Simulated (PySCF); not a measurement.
**Run report: CH6Si2, core-level calculation**

- system: CH6Si2
- method: delta-SCF UKS SCAN, pcX-2 on the ionised atom, pcseg-1 elsewhere, spin-free X2C (PySCF 2.14.0)

Figures and captions count atoms from 1; the log counts them from 0 in places.

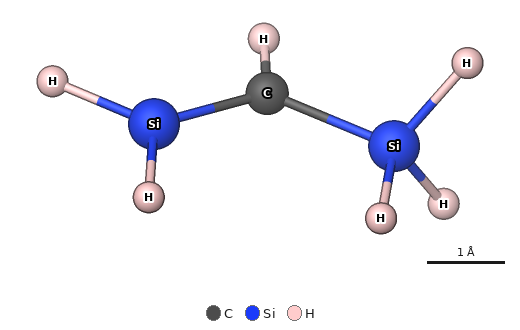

The structure (ball-and-stick view, seen at a tilt). Bond lengths as drawn: C–H 1.10 Å, C–Si 1.71 to 1.85 Å and H–Si 1.49 to 1.50 Å.

Input file
```
{"job": {"kind": "xps", "holes": 5}, "charge": 0, "multiplicity": 1}
C      0.039868     0.490274     0.542462
Si    -1.208350     0.035573    -0.745638
Si     1.561225    -0.269711     0.721173
H     -1.525268     1.189724    -1.647046
H     -2.502461    -0.412634    -0.137723
H     -0.673066    -1.082489    -1.584961
H     -0.204256     1.301880     1.239377
H      2.003826    -1.380323    -0.160950
H      2.552749     0.104550     1.764769
```

The first line tells a small driver script what to run in PySCF; the rest is the geometry in Å.

Run on 1 CPU thread, shared host.

Launched with:
```bash
OMP_NUM_THREADS=1 python <driver script> task.json out
```

Output
```
ground state, core basis on atom 0 (C), 111 functions
  cycle   1  E = -621.61868231  |g| = 5.72e-01
  cycle   2  E = -621.11784204  |g| = 1.24e+00
  cycle   3  E = -621.70826105  |g| = 1.39e-01
  cycle   4  E = -621.71539170  |g| = 4.71e-02
  cycle   5  E = -621.71615734  |g| = 1.43e-02
  cycle   6  E = -621.71623177  |g| = 3.91e-03
  cycle   7  E = -621.71623643  |g| = 5.32e-04
  cycle   8  E = -621.71623607  |g| = 9.42e-05
  E(ground) = -621.77892444 Eh
hole in C 1s of atom 0
  cycle   1  E = -610.47647637  |g| = 1.52e+00
  cycle   2  E = -609.55685682  |g| = 1.94e+00
  cycle   3  E = -611.01519184  |g| = 3.87e-01
  cycle   4  E = -611.07059264  |g| = 1.67e-01
  cycle   5  E = -611.08529175  |g| = 3.00e-02
  cycle   6  E = -611.08592991  |g| = 8.56e-03
  cycle   7  E = -611.08601724  |g| = 2.85e-03
  cycle   8  E = -611.08603655  |g| = 1.42e-03
  cycle   9  E = -611.08604280  |g| = 5.00e-04
  E(ion) = -611.14738683 Eh   <S^2> = 0.7966   hole on atom = 1.000   binding energy = 289.299 eV
ground state, core basis on atom 1 (Si), 122 functions
  cycle   1  E = -621.80876852  |g| = 2.87e-01
  cycle   2  E = -621.80863999  |g| = 4.45e-02
  cycle   3  E = -621.80723174  |g| = 7.26e-02
  cycle   4  E = -621.80877538  |g| = 2.50e-02
  cycle   5  E = -621.80896993  |g| = 1.49e-03
  cycle   6  E = -621.80897098  |g| = 2.15e-04
  E(ground) = -621.83035678 Eh
hole in Si 2p of atom 1
  cycle   1  E = -617.55195260  |g| = 1.23e+00
  cycle   2  E = -617.42123839  |g| = 1.07e+00
  cycle   3  E = -617.82607605  |g| = 2.58e-01
  cycle   4  E = -617.86544287  |g| = 1.33e-01
  cycle   5  E = -617.87481810  |g| = 7.83e-02
  cycle   6  E = -617.87855754  |g| = 1.13e-02
  cycle   7  E = -617.87864323  |g| = 3.03e-03
  cycle   8  E = -617.87865037  |g| = 6.46e-04
  cycle   9  E = -617.87865016  |g| = 1.63e-04
  E(ion) = -617.91104444 Eh   <S^2> = 0.7521   hole on atom = 1.003   binding energy = 106.650 eV
  2p3/2 = 106.435 eV   2p1/2 = 107.058 eV
ground state, core basis on atom 2 (Si), 122 functions
  cycle   1  E = -621.80831645  |g| = 2.88e-01
  cycle   2  E = -621.80835507  |g| = 3.91e-02
  cycle   3  E = -621.80772170  |g| = 5.18e-02
  cycle   4  E = -621.80836371  |g| = 2.85e-02
  cycle   5  E = -621.80860782  |g| = 1.60e-03
  cycle   6  E = -621.80861184  |g| = 2.58e-04
  E(ground) = -621.83070640 Eh
hole in Si 2p of atom 2
  cycle   1  E = -617.52231964  |g| = 1.23e+00
  cycle   2  E = -616.94767124  |g| = 1.31e+00
  cycle   3  E = -617.67362087  |g| = 4.32e-01
  cycle   4  E = -617.77628828  |g| = 3.43e-01
  cycle   5  E = -617.84615915  |g| = 1.35e-01
  cycle   6  E = -617.85940061  |g| = 1.58e-02
  cycle   7  E = -617.85975372  |g| = 7.98e-03
  cycle   8  E = -617.85996079  |g| = 6.39e-03
  cycle   9  E = -617.86013770  |g| = 5.77e-03
  cycle  10  E = -617.86038416  |g| = 3.48e-03
  cycle  11  E = -617.86039640  |g| = 2.12e-03
  cycle  12  E = -617.86042121  |g| = 9.11e-04
  cycle  13  E = -617.86042277  |g| = 4.75e-04
  E(ion) = -617.89397683 Eh   <S^2> = 0.8503   hole on atom = 1.002   binding energy = 107.124 eV
  2p3/2 = 106.843 eV   2p1/2 = 107.471 eV
```

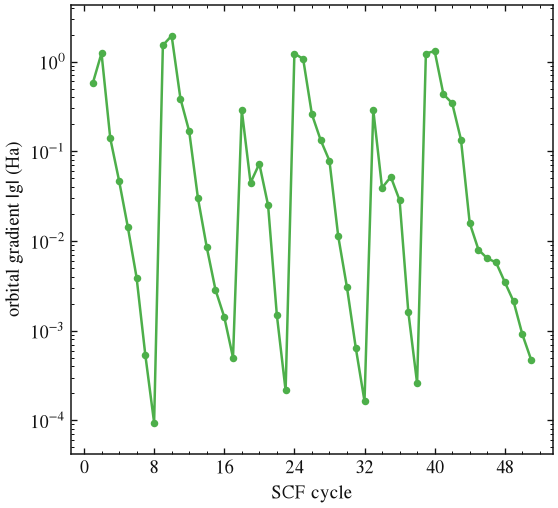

Convergence of the self-consistent field: orbital gradient |g| against the SCF cycle. All cycles printed in the log are drawn one after another.

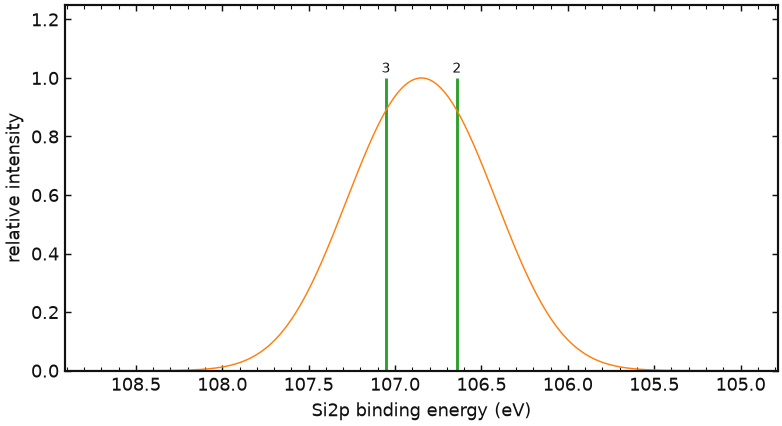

Si2p binding energies by ΔSCF of the atoms computed, labelled by atom number, with a Gaussian envelope of 0.8 eV full width. They run from 106.64 eV (atom 2) to 107.05 eV (atom 3).

Results in brief

| quantity | value |
| --- | --- |
| outcome | converged |
| wall time | 29 s |
| peak memory | 0.44 GiB |

Remarks

The core-hole state is spin-contaminated.

Hardware used: one thread of Arm Neoverse N1. The machine was shared with other jobs.
